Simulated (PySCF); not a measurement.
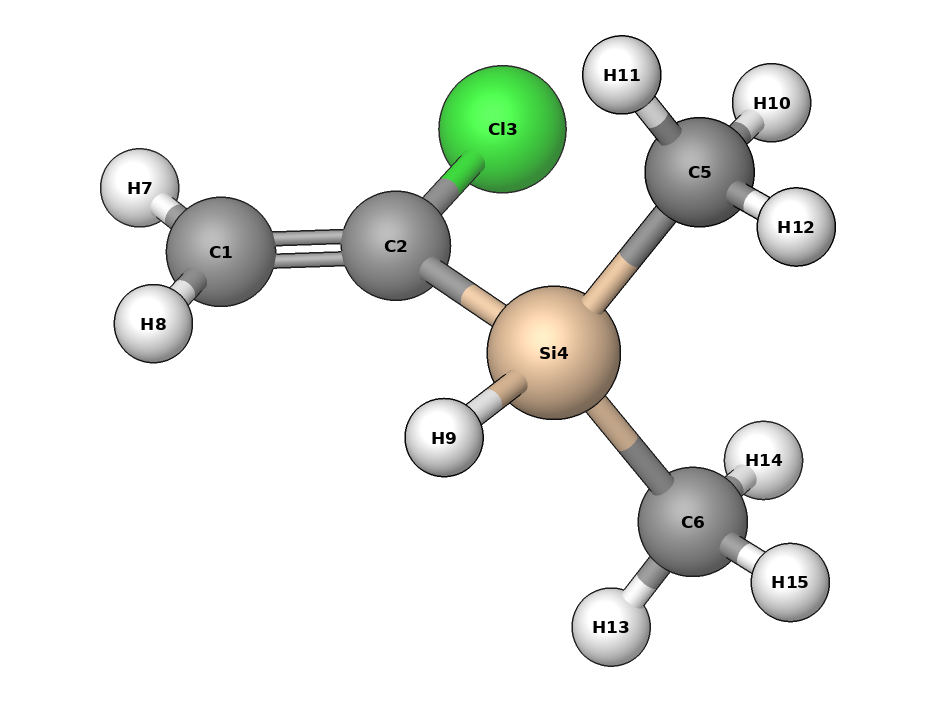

Computed geometry: GFN2-xTB optimisation. No frequency run is at hand to confirm it as a minimum. Properties computed with B3LYP/pcJ-1 indirect spin-spin coupling, non-relativistic, gas phase (PySCF 2.14.0). Isotopes: 13C, 1H, 29Si.

Give the spin–spin coupling constants of these pairs, with the number of bonds between them: C2/Si4, Si4/C5, Si4/H9, Si4/C6, C1/Si4, Si4/H10, Si4/H15, Si4/H11, Si4/H14, Si4/H13, Si4/H12, Si4/H8, Si4/H7.

```csv
pair,bonds apart,J (Hz)
"C2, Si4",1,−68.1
"Si4, C5",1,−53.1
"Si4, H9",1,−213.0
"Si4, C6",1,−52.4
"C1, Si4",2,−8.0
"Si4, H10",2,6.6
"Si4, H15",2,4.1
"Si4, H11",2,5.7
"Si4, H14",2,6.5
"Si4, H13",2,5.6
"Si4, H12",2,3.9
"Si4, H8",3,−6.3
"Si4, H7",3,−12.7
```

The geometry is semi-empirical. Around Si such bond lengths and angles can be off by a tenth of an ångström or more and by several degrees, and values that hang on the shape move with them.

The B3LYP/pcJ-1 indirect spin-spin coupling run behind this (15 atoms in its input) needed 1.8 min on one thread of Arm Neoverse N1, with a peak memory of 1 GiB. The host was shared with other jobs, which can slow a run.
